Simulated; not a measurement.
A series of calculations on PdC$_{18}$

Part 1: Relaxation

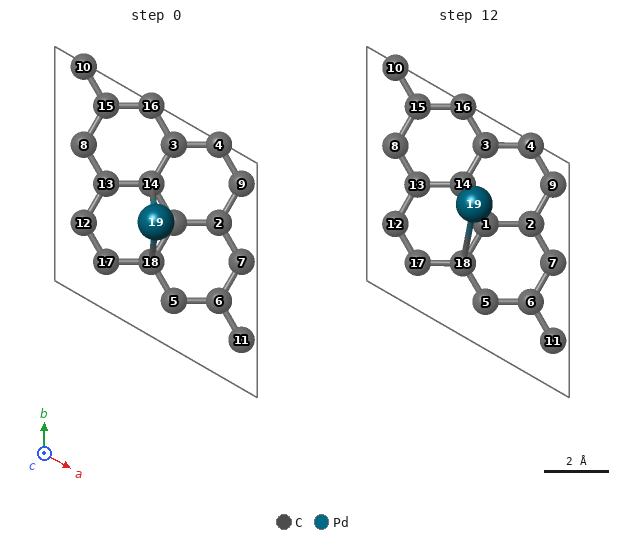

The structure of a slab of composition PdC$_{18}$ before (left) and after (right) a relaxation, at one scale.

Style: ball-and-stick. Shown: the cell of the calculation, outlined in the plane, without the vacuum (origin shifted), along the c axis.

It is Pd on graphene monolayer, set down by a guess. The run was meant to prepare an end point of a later path (adatom hop) calculation, from a guessed geometry; whether the relaxed structure still is that end point isn't judged here.

The calculation used DFT PBE, scalar-relativistic, plane waves, PAW.

Input file:
```yaml
crystal:
  lattice:
    - [7.398, 0.0, 0.0]
    - [-3.699, 6.406856, 0.0]
    - [0.0, 0.0, 11.0]
  atoms:
    - { symbol: C, position: [0.0, 0.0, 0.0909091] }
    - { symbol: C, position: [0.2222222, 0.1111111, 0.0909091] }
    - { symbol: C, position: [0.0, 0.3333333, 0.0909091] }
    - { symbol: C, position: [0.2222222, 0.4444444, 0.0909091] }
    - { symbol: C, position: [0.0, 0.6666667, 0.0909091] }
    - { symbol: C, position: [0.2222222, 0.7777778, 0.0909091] }
    - { symbol: C, position: [0.3333333, 0.0, 0.0909091] }
    - { symbol: C, position: [0.5555556, 0.1111111, 0.0909091] }
    - { symbol: C, position: [0.3333333, 0.3333333, 0.0909091] }
    - { symbol: C, position: [0.5555556, 0.4444444, 0.0909091] }
    - { symbol: C, position: [0.3333333, 0.6666667, 0.0909091] }
    - { symbol: C, position: [0.5555556, 0.7777778, 0.0909091] }
    - { symbol: C, position: [0.6666667, 0.0, 0.0909091] }
    - { symbol: C, position: [0.8888889, 0.1111111, 0.0909091] }
    - { symbol: C, position: [0.6666667, 0.3333333, 0.0909091] }
    - { symbol: C, position: [0.8888889, 0.4444444, 0.0909091] }
    - { symbol: C, position: [0.6666667, 0.6666667, 0.0909091] }
    - { symbol: C, position: [0.8888889, 0.7777778, 0.0909091] }
    - { symbol: Pd, position: [0.9116404, 0.9589582, 0.2836364] }
basis:
  ecutwfc: 420.0
kpoints:
  mp_grid: { grid: [2, 2, 1] }
hamiltonian:
  xc: pbe
scf:
  occupations: { method: gaussian, width: 0.05 }
  lower_state_search: "off"
relax:
  f_tol: 0.03
  max_steps: 60
  adjacent_minimum: "off"
```

Command:
```bash
dft run input.yaml --threads 1 --pin off --max-ram 3072MiB --backend cpu --events-out ev --progress --plain --runs-dir out
```

Describe what moved and what it gained.

Answer. The atom that moves furthest relative to the structure's centre is Pd19 (0.60 Å within the plane). By element the largest moves are Pd 0.60 Å, C 0.13 Å. The cell stays as it was. Near-neighbour distances that change, for instance: C18–Pd19 2.469 → 2.865 Å, C14–Pd19 2.445 → 2.163 Å, C1–Pd19 2.194 → 2.164 Å, C2–C7 1.424 → 1.408 Å. Among the angles between lasting bonds that change: C18–C1–Pd19 83.1° → 103.5°, C14–C1–Pd19 82.1° → 70.5°, C13–C14–Pd19 93.4° → 103.5°. Over 9 accepted moves (12 points after the start) the energy falls by 0.147 eV per cell of the calculation. Largest force component: 0.72 eV/Å at the start, 0.021 eV/Å at the end. The line search rejected the trial steps at points 3, 8, 11 of the run, counted from 0. The forces were under the threshold at step 10 (counted from 0), but the run went on from there.

Limits of the set-up: the periodic images lie only 7.4 Å apart, so the values are limited by the cell's size.

Part 2: Relaxation

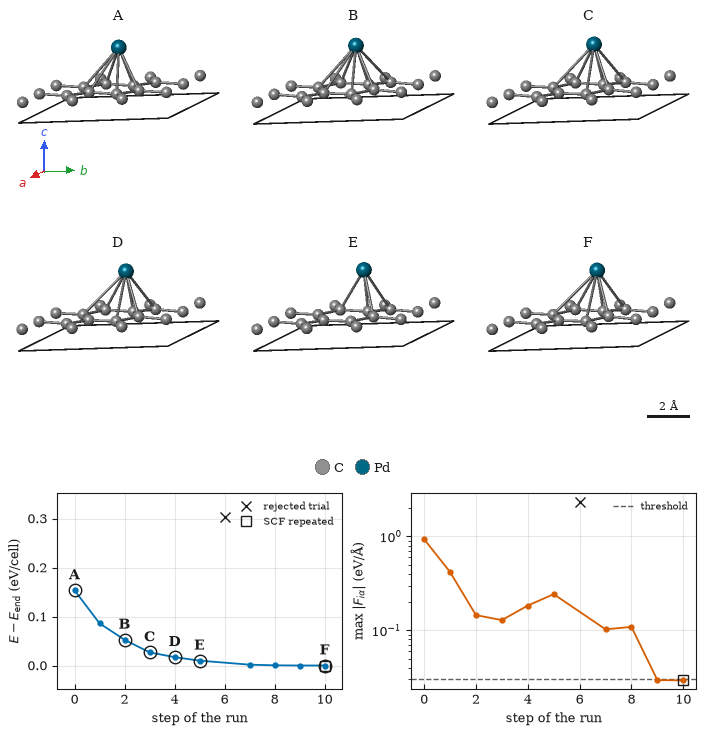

Frames of a relaxation of a slab of composition PdC18, marked on the history of the run. A ball-and-stick model of the cell of the calculation, outlined in the plane, without the vacuum (origin shifted), seen slightly off an axis.

It is Pd on graphene monolayer, set down by a guess. The run was meant to prepare an end point of a later path (adatom hop) calculation, from a guessed geometry; whether the relaxed structure still is that end point isn't judged here.

Method: DFT PBE, scalar-relativistic, plane waves, PAW.

The input:
```yaml
crystal:
  lattice:
    - [7.398, 0.0, 0.0]
    - [-3.699, 6.406856, 0.0]
    - [0.0, 0.0, 11.0]
  atoms:
    - { symbol: C, position: [0.0, 0.0, 0.09090909] }
    - { symbol: C, position: [0.22222222, 0.11111111, 0.09090909] }
    - { symbol: C, position: [0.0, 0.33333333, 0.09090909] }
    - { symbol: C, position: [0.22222222, 0.44444444, 0.09090909] }
    - { symbol: C, position: [0.0, 0.66666666, 0.09090909] }
    - { symbol: C, position: [0.22222222, 0.77777777, 0.09090909] }
    - { symbol: C, position: [0.33333333, 0.0, 0.09090909] }
    - { symbol: C, position: [0.55555556, 0.11111111, 0.09090909] }
    - { symbol: C, position: [0.33333333, 0.33333333, 0.09090909] }
    - { symbol: C, position: [0.55555555, 0.44444444, 0.09090909] }
    - { symbol: C, position: [0.33333333, 0.66666666, 0.09090909] }
    - { symbol: C, position: [0.55555555, 0.77777777, 0.09090909] }
    - { symbol: C, position: [0.66666667, 0.0, 0.09090909] }
    - { symbol: C, position: [0.88888889, 0.11111111, 0.09090909] }
    - { symbol: C, position: [0.66666667, 0.33333333, 0.09090909] }
    - { symbol: C, position: [0.88888889, 0.44444444, 0.09090909] }
    - { symbol: C, position: [0.66666666, 0.66666666, 0.09090909] }
    - { symbol: C, position: [0.88888889, 0.77777777, 0.09090909] }
    - { symbol: Pd, position: [1.07407407, 0.92592592, 0.27272727] }
basis:
  ecutwfc: 420.0
kpoints:
  mp_grid: { grid: [2, 2, 1] }
hamiltonian:
  xc: pbe
scf:
  occupations: { method: gaussian, width: 0.05 }
  lower_state_search: "off"
relax:
  f_tol: 0.03
  max_steps: 60
  adjacent_minimum: "off"
```

Run as
```bash
dft run input.yaml --threads 1 --pin off --max-ram 3072MiB --backend cpu --events-out ev --progress --plain --runs-dir out
```

Q: Describe the path.

A: The energy falls by 0.153 eV per cell of the calculation in 8 accepted moves (10 points after the start). Largest force component: 0.93 eV/Å at the start, 0.029 eV/Å at the end. The line search rejected the trial step at point 6 of the run, counted from 0. 1 step only repeated the SCF at the same geometry. The largest move relative to the structure's centre is that of Pd19, 0.55 Å at 76° to the normal (+c side). By element the largest moves are Pd 0.55 Å, C 0.08 Å. The cell doesn't change. Among the contacts that change: C6–Pd19 2.757 → 3.296 Å, C5–Pd19 2.632 → 3.040 Å, C14–Pd19 3.103 → 2.826 Å, C1–Pd19 2.214 → 2.097 Å. Bond angles that change, for instance: C7–C2–Pd19 84.2° → 100.3°, C14–C1–Pd19 115.4° → 104.5°, C2–C1–Pd19 77.6° → 84.9°. From step 0 to 2: Pd19 moves most (0.16 Å), energy −0.101 eV per cell of the calculation. From step 2 to 3: Pd19 moves most (0.20 Å), energy −25.7 meV per cell of the calculation. From step 3 to 4: Pd19 moves most (0.13 Å), energy −9.7 meV per cell of the calculation. From step 4 to 5: Pd19 moves most (0.20 Å), energy −7.2 meV per cell of the calculation. From step 5 to 10: Pd19 moves most (0.12 Å), energy −9.9 meV per cell of the calculation.

| step | E − E(0), meV/atom | largest force component, eV/Å | note |
| --- | --- | --- | --- |
| 0 | 0.00 | 0.9341 |  |
| 1 | -3.54 | 0.4184 |  |
| 2 | -5.31 | 0.1453 |  |
| 3 | -6.66 | 0.1286 |  |
| 4 | -7.17 | 0.1837 |  |
| 5 | -7.55 | 0.2428 |  |
| 6 | 7.93 | 2.3439 | rejected |
| 7 | -7.98 | 0.1026 |  |
| 8 | -8.05 | 0.1089 |  |
| 9 | -8.07 | 0.0296 |  |
| 10 | -8.07 | 0.0293 | same geometry, SCF repeated |

Limits of the set-up: the periodic images lie only 7.4 Å apart, so the values are limited by the cell's size.

Part 3: Path

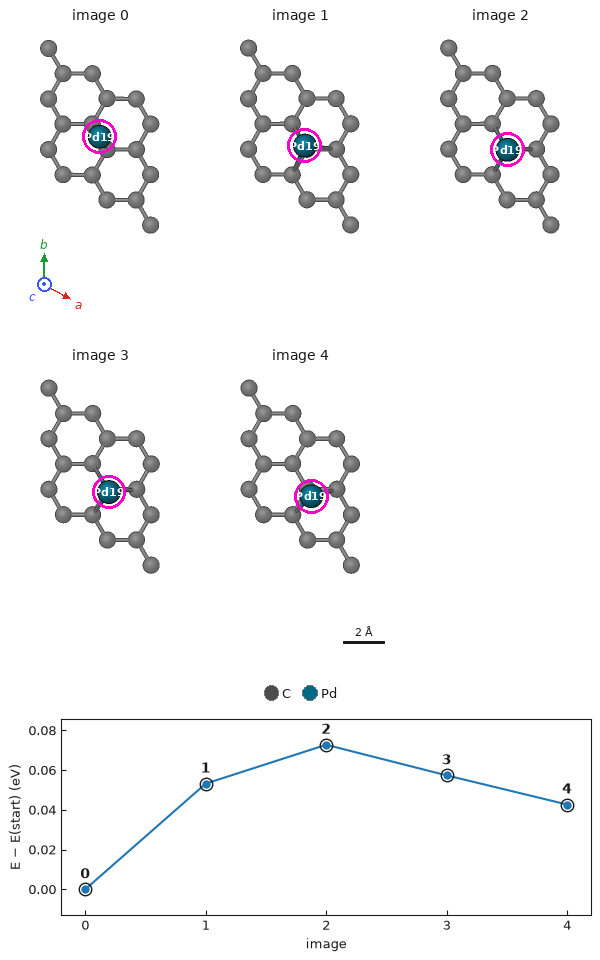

A search for the minimum-energy path of Pd on graphene monolayer (19 atoms in the cell) by the nudged elastic band. Images are numbered from 0 (start) to 4 (end). A ball-and-stick model of the simulation cell, with the vacuum cut short (origin moved), seen along the c axis. The moving atom is ringed, with any periodic copies. Bonds to atoms that aren't drawn are left out.

Level of theory: DFT PBE, scalar-relativistic, plane waves, PAW.

Input
```yaml
crystal:
  lattice:
    - [7.398, 0.0, 0.0]
    - [-3.699, 6.406856, 0.0]
    - [0.0, 0.0, 11.0]
  atoms:
    - { symbol: C, position: [-0.00101783, -0.0058148, 0.10204103] }
    - { symbol: C, position: [0.22288783, 0.1064026, 0.092703] }
    - { symbol: C, position: [-0.00131669, 0.33062274, 0.09268512] }
    - { symbol: C, position: [0.22126852, 0.43945389, 0.08756464] }
    - { symbol: C, position: [-0.00202653, 0.66180149, 0.08911328] }
    - { symbol: C, position: [0.22077022, 0.77242506, 0.08880308] }
    - { symbol: C, position: [0.33138023, -0.00479568, 0.08913591] }
    - { symbol: C, position: [0.55405962, 0.10572165, 0.08913533] }
    - { symbol: C, position: [0.3317312, 0.32900296, 0.08758457] }
    - { symbol: C, position: [0.55420596, 0.43896822, 0.0866273] }
    - { symbol: C, position: [0.33123278, 0.66193676, 0.08664321] }
    - { symbol: C, position: [0.55372154, 0.77191116, 0.08759384] }
    - { symbol: C, position: [0.66254656, -0.00549153, 0.09269298] }
    - { symbol: C, position: [0.88644749, 0.10673043, 0.10201979] }
    - { symbol: C, position: [0.66467103, 0.3284994, 0.08880194] }
    - { symbol: C, position: [0.88746908, 0.43912719, 0.0891057] }
    - { symbol: C, position: [0.66417878, 0.66146284, 0.08756509] }
    - { symbol: C, position: [0.88675567, 0.77029364, 0.09269288] }
    - { symbol: Pd, position: [0.94267507, 1.0507001, 0.28749151] }
basis:
  ecutwfc: 420.0
kpoints:
  mp_grid: { grid: [2, 2, 1] }
hamiltonian:
  xc: pbe
scf:
  occupations: { method: gaussian, width: 0.05 }
  lower_state_search: "off"
neb:
  images: 3
  f_tol: 0.05
  initial_path: linear
  max_iterations: 23
  spring: { min: 2.0, max: 10.0 }
  final_atoms:
    - { symbol: C, position: [0.00173228, -0.00173228, 0.09790708] }
    - { symbol: C, position: [0.22611982, 0.11010393, 0.09732605] }
    - { symbol: C, position: [0.00257977, 0.33098144, 0.08721211] }
    - { symbol: C, position: [0.22435249, 0.44240856, 0.08803146] }
    - { symbol: C, position: [0.00338376, 0.66340059, 0.08982519] }
    - { symbol: C, position: [0.22452869, 0.77547131, 0.08588323] }
    - { symbol: C, position: [0.33659941, -0.00338376, 0.08982519] }
    - { symbol: C, position: [0.55756569, 0.10909662, 0.08811599] }
    - { symbol: C, position: [0.33687501, 0.33185564, 0.0918227] }
    - { symbol: C, position: [0.55743387, 0.44256613, 0.09058113] }
    - { symbol: C, position: [0.33613226, 0.66386774, 0.08582321] }
    - { symbol: C, position: [0.55759144, 0.7756475, 0.08803146] }
    - { symbol: C, position: [0.66901856, -0.00257977, 0.08721211] }
    - { symbol: C, position: [0.88952259, 0.11047742, 0.08946664] }
    - { symbol: C, position: [0.66930868, 0.33069132, 0.08963168] }
    - { symbol: C, position: [0.89090338, 0.44243431, 0.08811599] }
    - { symbol: C, position: [0.66814436, 0.66312499, 0.0918227] }
    - { symbol: C, position: [0.88989608, 0.77388018, 0.09732605] }
    - { symbol: Pd, position: [1.03238599, 0.96761401, 0.28513094] }
  order_check: false
```

Run as
```bash
dft run input.yaml --threads 1 --pin off --max-ram 3072MiB --backend cpu --events-out ev --progress --plain --runs-dir out
```

Describe the mechanism and the energy profile.

Answer. The Pd atom travels furthest, 1.11 Å from end to end, on a straight line. At the highest image its nearest neighbour (C) is 2.08 Å away, against 2.16 Å at the start, and the surrounding atoms stand up to 0.03 Å off the mean of their end positions. The energy climbs by 0.073 eV to image 2 and then falls by 0.030 eV, so the end point sits at +0.043 eV. The band converged in 5 iterations, with a climbing image at the top.

Limits of the set-up: the periodic images lie only 7.4 Å apart, so the values are limited by the cell's size.

The run took 3 min on 1 thread of AMD EPYC 7R43 64-Core Processor (Zen 3) (shared host), peak memory 0.91 GiB.
